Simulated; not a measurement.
Single-point calculation of CSe

The run: single-point calculation of CSe. Method and program: HF/STO-3G, RHF.

The geometry comes from this level: PBE0-D4/def2-TZVP.

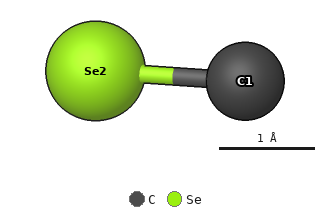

Figure 1. The structure (ball-and-stick view, seen at a tilt; atoms are numbered from 1 in the order of the input). Bond lengths as drawn: C–Se 1.67 Å.

The input:
```yaml
crystal:
  periodic: [false, false, false]
  atoms:
    - symbol: C
      position_ang: [0.000000, 0.000000, -0.008520]
    - symbol: Se
      position_ang: [-0.000000, -0.000000, 1.662780]
basis:
  gaussian: {orbitals: STO-3G}
hamiltonian: {xc: hf}
accuracy: high
output: {orbitals: {seedname: orbitals}}
```

Machine: 1 thread of Arm Neoverse V1, 24 GiB of memory available, shared host.

Launched with:
```bash
dft run molecule.yaml --threads 1 --pin off --max-ram 3480MiB --events-out events.jsonl --progress --plain --runs-dir runs
```

Log:
```
Functional definition: HF
  name "HF"
  exchange = exact_x
  correlation = 0
300 factors; integrals over basis functions are off by at most 1.1e-8 eV
mean field evaluation 1: about -65600.8556 eV, gradient 1.8e1 eV
mean field evaluation 2: about -65600.8833 eV, gradient 1.8e1 eV
mean field evaluation 4: about -65602.1261 eV, gradient 1.0e0 eV
mean field evaluation 8: about -65602.1353 eV, gradient 1.7e-2 eV
mean field -65602.13526441 eV, -2410.8340042429 hartree, gradient 3.6e-8 eV, S^2 0.000000; 0 other end points of the search recorded, 0 dependent functions left out
reference -65602.13526441 eV, -2410.8340042429 hartree; 20, 20 occupied and 3, 3 virtual orbitals, 300 factors
Total energy: -65602.13526441 eV, -2410.8340042429 hartree
```

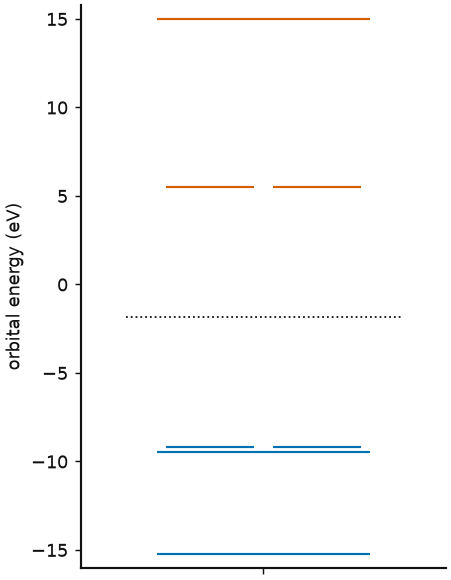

Figure 2. Orbital energies near the frontier; the dotted line parts filled from empty levels, and levels within 0.02 eV of each other stand side by side. Highest filled −9.17 eV, lowest empty 5.53 eV, 14.70 eV apart.

Key numbers:

```csv
quantity,value
outcome,converged
total energy,−2410.834004 hartree
basis functions,23
SCF solution under orbital rotations,stable
HOMO,−9.17 eV
LUMO,5.53 eV
peak memory,0.081 GiB
```

The run behind this (2 atoms in its input) took 0.14 s (wall time) on one thread of Arm Neoverse V1. The machine was shared, so the time is rough. The program was a development build.
